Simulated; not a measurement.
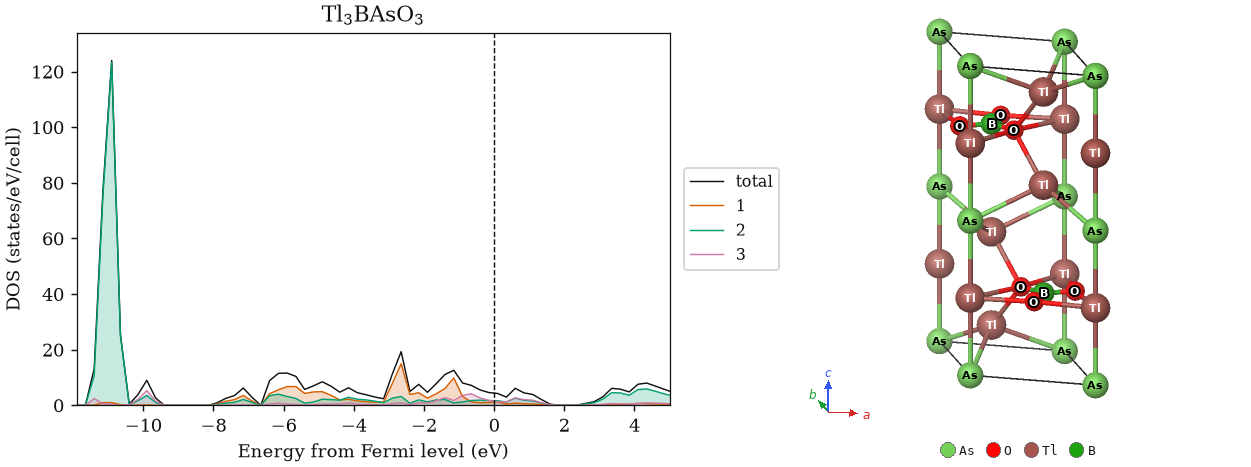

Density of states, beside the structure. Energies are counted from the Fermi level. The partial curves are projected on Löwdin-orthogonalised atomic shells.

Calculation on Tl3BAsO3, space group P6_3/mmc (No. 194), 16 atoms in the cell, a structure borrowed from another compound.

DFT with r2SCAN, PAW plane waves, no spin polarisation, 8×8×3 k mesh, 500 eV cutoff.

### Assign each number in the legend. The candidates: As, O, Tl.

1 is O; 2 is Tl; 3 is As.

### Metal or insulator, and how many states lie at the Fermi level?

It is a metal. The density of states at the Fermi level is about 4.4 per eV and cell (mean within 0.25 eV), or 0.28 per atom.

The structure was built from a prototype or by substitution, so it need not be a known phase. The atoms aren't at rest in this cell (largest force 3.8 eV/Å), so the relaxed material can differ. Spin-orbit coupling is left out, which matters for Tl.

The run behind this (16 atoms in its input) needed 3.3 min (wall time) on one thread (processor not recorded). The program was a development build.
